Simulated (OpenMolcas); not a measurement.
**Geometry relaxation, with input and output: CO2 (part 1 of 4)**

CO2, SMILES O=C=O, computed with CASSCF/cc-pVDZ (OpenMolcas 26.06).

The geometry comes from this level: PBE0-D4/def2-TZVP.

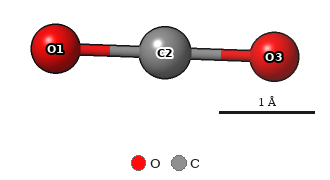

**Figure 1.** The input geometry (ball-and-stick view, seen at an oblique angle; atoms are numbered from 1 in the order of the input). Bond lengths as drawn: C–O 1.16 Å.

## The input
```
&GATEWAY
  Coord=input.xyz
  Basis=cc-pVDZ
  Group=NoSym
>>> COPY $CurrDir/step2.RasOrb $Project.RasOrb
>>> EXPORT MOLCAS_MAXITER=40
>>> Do While

&SEWARD

&RASSCF
  FileOrb=$Project.RasOrb
  Spin=1
  Nactel=2 0 0
  Inactive=10
  Ras2=2
  CIRoot=3 3 1
  RlxRoot=2
  OrbListing=Nothing
  OrbAppear=Compact

&SLAPAF
>>> EndDo
```

## File input.xyz
```
3

O      0.371620    -1.091900     0.088230
C      0.000120     0.000050     0.000070
O     -0.371750     1.091850    -0.088290
```

Machine: 1 thread of Intel Xeon @ 2.50GHz (Skylake/Cascade Lake), 160 GiB of memory available, shared host.

Run as:
```bash
export MOLCAS_MEM=1860
pymolcas step8.inp > step8.log
```

## What the program printed
```
--- Start Module: gateway ---

                                              &GATEWAY

                       available to each process: 1.9 GB of memory, 1 thread

++    Symmetry information:
      ---------------------

                    Character Table for C1

                             E
                    a        1  x, y, xy, Rz, z, xz, Ry, yz, Rx, I
--

++    Basis set information:
      ----------------------

      Basis set label: O.CC-PVDZ.........

      Electronic valence basis set:
      ------------------
      Associated Effective Charge   8.000000 au
      Associated Actual Charge      8.000000 au
      Nuclear Model: Point charge

      Shell  nPrim  nBasis  Cartesian Spherical Contaminant
         s       9       3        X
         p       4       2        X
         d       1       1                 X

      Basis set label: C.CC-PVDZ.........

      Electronic valence basis set:
      ------------------
      Associated Effective Charge   6.000000 au
      Associated Actual Charge      6.000000 au
      Nuclear Model: Point charge

      Shell  nPrim  nBasis  Cartesian Spherical Contaminant
         s       9       3        X
         p       4       2        X
         d       1       1                 X

      Basis set label: O.CC-PVDZ.........

      Electronic valence basis set:
      ------------------
      Associated Effective Charge   8.000000 au
      Associated Actual Charge      8.000000 au
      Nuclear Model: Point charge

      Shell  nPrim  nBasis  Cartesian Spherical Contaminant
         s       9       3        X
         p       4       2        X
         d       1       1                 X
--

++    Molecular structure info:
      -------------------------

                    ************************************************
                    **** Cartesian Coordinates / bohr, angstrom ****
                    ************************************************

     Center  Label                x              y              z                     x              y              z
        1      O1               0.702260      -2.063392       0.166731              0.371620      -1.091900       0.088230
        2      C2               0.000227       0.000094       0.000132              0.000120       0.000050       0.000070
        3      O3              -0.702506       2.063297      -0.166844             -0.371750       1.091850      -0.088290

                    ***************************************
                    *    InterNuclear Distances / bohr    *
                    ***************************************

               1 O1            2 C2            3 O3
    1 O1       0.000000
    2 C2       2.185997        0.000000
    3 O3       4.371979        2.185983        0.000000

                    *******************************************
                    *    InterNuclear Distances / angstrom    *
                    *******************************************

               1 O1            2 C2            3 O3
    1 O1       0.000000
    2 C2       1.156780        0.000000
    3 O3       2.313552        1.156772        0.000000

                    **************************************
                    *    Valence Bond Angles / degree    *
                    **************************************
                          Atom centers                 Phi
                      1 O1       2 C2       3 O3       179.98
--

            Nuclear Potential Energy             58.55471184 au

--- Stop Module: gateway /rc=_RC_ALL_IS_WELL_ ---

>>> COPY step2.RasOrb step8.RasOrb

>>> EXPORT MOLCAS_MAXITER = 40

--- Start Module: seward ---

                                              &SEWARD

                       available to each process: 1.9 GB of memory, 1 thread

               SEWARD will generate:
                  Multipole Moment integrals up to order  2
                  Kinetic Energy integrals
                  Nuclear Attraction integrals (point charge)
                  One-Electron Hamiltonian integrals
                  Velocity integrals
                  Orbital angular momentum around ( -0.0000  -0.0000  -0.0000 )
                  Velocity quadrupole around ( -0.0000  -0.0000  -0.0000 )
                  Two-Electron Repulsion integrals

                   Integrals are discarded if absolute value <: 1.00E-14
                   Integral cutoff threshold is set to       <: 1.00E-16

            Nuclear Potential Energy             58.55471184 au

      Basis set specifications :
      Symmetry species         a
      Basis functions           42

--- Stop Module: seward /rc=_RC_ALL_IS_WELL_ ---
--- Module seward spent 1 second ---

--- Start Module: rasscf ---

                                              &RASSCF

                       available to each process: 1.9 GB of memory, 1 thread

      Header of the ONEINT file:
      --------------------------

      OrdInt status: non-squared

      Cartesian coordinates in angstrom:
      -----------------------------------------------------
      No.  Label        X            Y            Z
      -----------------------------------------------------
       1   O1         0.37162000  -1.09190000   0.08823000
       2   C2         0.00012000   0.00005000   0.00007000
       3   O3        -0.37175000   1.09185000  -0.08829000
      -----------------------------------------------------
      Nuclear repulsion energy =   58.55471184

++    Wave function specifications:
      -----------------------------

      Number of closed shell electrons          20
      Number of electrons in active shells       2
      Max number of holes in RAS1 space          0
      Max nr of electrons in RAS3 space          0
      Number of inactive orbitals               10
      Number of active orbitals                  2
      Number of secondary orbitals              30
      Spin quantum number                      0.0
      State symmetry                             1
--

++    Orbital specifications:
      -----------------------

      Symmetry species                           1
                                                 a
      Frozen orbitals                            0
      Inactive orbitals                         10
      Active orbitals                            2
      RAS1 orbitals                              0
      RAS2 orbitals                              2
      RAS3 orbitals                              0
      Secondary orbitals                        30
      Deleted orbitals                           0
      Number of basis functions                 42
--

++    CI expansion specifications:
      ----------------------------

      Number of CSFs                             3
      Number of spin combinations                3
      Number of determinants                     4
      Number of root(s) required                 3
      Root chosen for geometry opt.              2
      CI roots used                              1     2     3
      weights                                0.333 0.333 0.333
      highest root included in the CI            3
      max. size of the explicit Hamiltonian      3
--

++    Optimization specifications:
      ----------------------------

      RASSCF algorithm: Conventional
      Maximum number of macro iterations       200
      Maximum number of SX iterations          100
      Threshold for RASSCF energy            1.000E-08
      Threshold for max MO rotation          1.000E-01
      Threshold for max BLB element          1.000E-04
      Level shift parameter                  5.000E-01
      Make Quasi-Newton update
--

      The MO-coefficients are taken from the file:
      step8.RasOrb
      Title: RASSCF average (pseudo-natural) orbitals

      Total molecular charge    0.00

      ************************************************************************************************************************
      *                                            Wave function control section                                             *
      ************************************************************************************************************************

                                         RASSCF iterations: Energy and convergence statistics
                                         ----------------------------------------------------

          iter iter root      energy       change     param      element    value   shift minimum  type update hh:mm:ss
 Nr of preliminary CI iterations:   1
        1   1    3    0  -187.25975482    0.00E+00   5.01E-06    6  18 1  6.48E-06   0.15   0.00    SX    NO    0:00:00
        2   1    3    0  -187.25975482   -1.06E-10  -3.01E-06   10  28 1  3.35E-06   0.15   0.00    SX    NO    0:00:00
        3   1    3    0  -187.25975482   -2.11E-11  -2.54E-06    7  27 1 -2.03E-06   0.15   0.00    SX    NO    0:00:00
        4   1    3    0  -187.25975482   -6.03E-12  -3.54E-06   10  12 1 -1.81E-06   0.15   0.00    SX    NO    0:00:00
      Convergence after  4 iterations
        5   1    3    0  -187.25975482   -1.08E-12  -3.54E-06    7  18 1  1.93E-06   0.15   0.00    SX    NO    0:00:00

      ************************************************************************************************************************
                                                      Wave function printout:
                       occupation of active orbitals, and spin coupling of open shells (u,d: Spin up or down)
      ************************************************************************************************************************

      Note: transformation to natural orbitals
      has been made, which may change the order of the CSFs.

      printout of CI-coefficients larger than  0.05 for root  1
      energy=    -187.635091
      conf/sym  11     Coeff  Weight
             1  20   0.77022 0.59324
             2  ud   0.59857 0.35828
             3  02   0.22017 0.04847

      printout of CI-coefficients larger than  0.05 for root  2
      energy=    -187.303866
      conf/sym  11     Coeff  Weight
             1  20  -0.59292 0.35156
             2  ud   0.54487 0.29688
             3  02   0.59292 0.35156

      printout of CI-coefficients larger than  0.05 for root  3
      energy=    -186.840307
      conf/sym  11     Coeff  Weight
             1  20   0.23494 0.05520
             2  ud  -0.58723 0.34484
             3  02   0.77458 0.59997

      Natural orbitals and occupation numbers for root  1
      sym 1:   1.999817   0.000183

      Natural orbitals and occupation numbers for root  2
      sym 1:   1.000000   1.000000

      Natural orbitals and occupation numbers for root  3
      sym 1:   0.000183   1.999817

      ************************************************************************************************************************
      *                                                    Final results                                                     *
      ************************************************************************************************************************

++    Final optimization conditions:
      ------------------------------

      Average CI energy                            -187.25975482
      RASSCF energy for state  2                   -187.30386641
      Super-CI energy                                -0.00000000
      RASSCF energy change                           -0.00000000
      Max change in MO coefficients              -2.754E-06
      Max non-diagonal density matrix element    -3.544E-06
      Maximum BLB matrix element                  1.926E-06
      (orbital pair   7,  18 in symmetry   1)
      Norm of electronic gradient            7.658E-02
--

      Final state energy(ies):
      ------------------------

::    RASSCF root number  1 Total energy:   -187.63509149
::    RASSCF root number  2 Total energy:   -187.30386641
::    RASSCF root number  3 Total energy:   -186.84030657
      Von Neumann Entropy (Root   1) =  0.00136

      Mulliken population analysis for root number:  1
      -----------------------------------------------

++    Molecular charges:
      ------------------

      Mulliken charges per centre
      ---------------------------

                O1      C2      O3
      Total    8.3440  5.3119  8.3440

      N-E     -0.3440  0.6881 -0.3440

      Total electronic charge=   22.000000

      Total            charge=   -0.000000
--

      Expectation values of various properties for root number:  1
      -----------------------------------------------------------

++    Molecular properties:
      ---------------------

      Charge (e):
                      =   -0.0000
      Dipole Moment (debye):
      Origin of the operator (angstrom)=   -0.0000   -0.0000   -0.0000
                   X=  8.4034E-04               Y=  3.5448E-04               Z=  5.7047E-04           Total=  1.0758E-03
      Quadrupole Moment (debye*angstrom):
      Origin of the operator (angstrom)=   -0.0000   -0.0000   -0.0000
                  XX= -1.5179E+01              XY=  1.7905E+00              XZ= -2.4949E-01              YY= -1.9855E+01
                  YZ=  4.1338E-01              ZZ= -1.4334E+01
      In traceless form (debye*angstrom)
                  XX=  1.9153E+00              XY=  2.6858E+00              XZ= -3.7423E-01              YY= -5.0989E+00
                  YZ=  6.2007E-01              ZZ=  3.1836E+00
--

      Von Neumann Entropy (Root   2) =  1.00000

      Mulliken population analysis for root number:  2
      -----------------------------------------------

++    Molecular charges:
      ------------------

      Mulliken charges per centre
      ---------------------------

                O1      C2      O3
      Total    8.0331  5.9337  8.0332

      N-E     -0.0331  0.0663 -0.0332

      Total electronic charge=   22.000000

      Total            charge=   -0.000000
--

      Expectation values of various properties for root number:  2
      -----------------------------------------------------------

++    Molecular properties:
      ---------------------

      Charge (e):
                      =   -0.0000
      Dipole Moment (debye):
      Origin of the operator (angstrom)=   -0.0000   -0.0000   -0.0000
                   X=  4.8304E-04               Y=  9.2915E-05               Z= -3.3327E-04           Total=  5.9416E-04
      Quadrupole Moment (debye*angstrom):
      Origin of the operator (angstrom)=   -0.0000   -0.0000   -0.0000
                  XX= -1.4534E+01              XY=  1.1031E+00              XZ=  6.8353E-01              YY= -1.7208E+01
                  YZ=  3.4892E-01              ZZ= -1.6174E+01
      In traceless form (debye*angstrom)
                  XX=  2.1572E+00              XY=  1.6546E+00              XZ=  1.0253E+00              YY= -1.8544E+00
                  YZ=  5.2339E-01              ZZ= -3.0281E-01
--

      Von Neumann Entropy (Root   3) =  0.00136

      Mulliken population analysis for root number:  3
      -----------------------------------------------

++    Molecular charges:
      ------------------

      Mulliken charges per centre
      ---------------------------

                O1      C2      O3
      Total    7.7223  6.5555  7.7223

      N-E      0.2777 -0.5555  0.2777

      Total electronic charge=   22.000000

      Total            charge=   -0.000000
--
```

The OpenMolcas run behind this (3 atoms in its input) took 14 s (wall time) on one thread of Intel Xeon Platinum 8259CL (Skylake/Cascade Lake). The machine was shared with other jobs.
